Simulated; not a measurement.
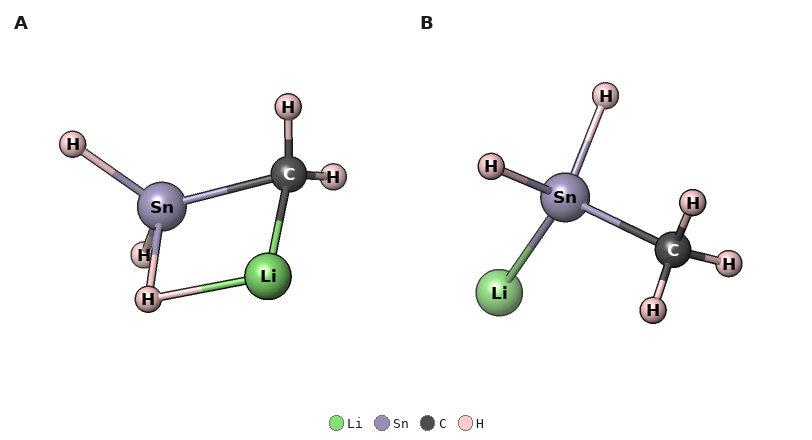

2 stationary structures of one formula. Geometries: PBE0-D4/def2-TZVP. Electronic energies: RHF-CCSD(T) (frozen core)/def2-TZVPP, without zero-point energy. No frequency run is at hand to confirm each as a minimum. Each is one conformer, not always the lowest.

> Rank them by energy, lowest first.

B is lowest (Cs); A lies 93.1 kJ/mol above it (Cs).

Give E(B) − E(A) in kJ/mol at these levels too: ωB97M-V/def2-TZVPP; PBE0-D4/def2-TZVP; PBE-D4/def2-TZVPP; r2SCAN-D4/def2-TZVPP; PBE0-D4/def2-TZVPP; RHF-CCSD(T) (frozen core)/def2-TZVPP; B3LYP-D4/def2-TZVPP.

```json
{"level": "ωB97M-V/def2-TZVPP", "E(B) − E(A) (kJ/mol)": "−94.9"}
{"level": "PBE0-D4/def2-TZVP", "E(B) − E(A) (kJ/mol)": "−96.7"}
{"level": "PBE-D4/def2-TZVPP", "E(B) − E(A) (kJ/mol)": "−91.1"}
{"level": "r2SCAN-D4/def2-TZVPP", "E(B) − E(A) (kJ/mol)": "−93.7"}
{"level": "PBE0-D4/def2-TZVPP", "E(B) − E(A) (kJ/mol)": "−96.0"}
{"level": "RHF-CCSD(T) (frozen core)/def2-TZVPP", "E(B) − E(A) (kJ/mol)": "−93.1"}
{"level": "B3LYP-D4/def2-TZVPP", "E(B) − E(A) (kJ/mol)": "−95.0"}
```

Run times: 14 timed runs behind this (inputs of 8 atoms) needed 1.9 to 50 s of wall time each (median 4.1 s), on 2 threads of Arm Neoverse V1. Among them: PBE-D4/def2-TZVPP (2 runs), 1.9 to 2 s each; CCSD(T)/def2-TZVPP (2 runs), 50 s each. The times give a sense of scale, and aren't a controlled comparison. The hosts were shared with other jobs. The program was a development build.
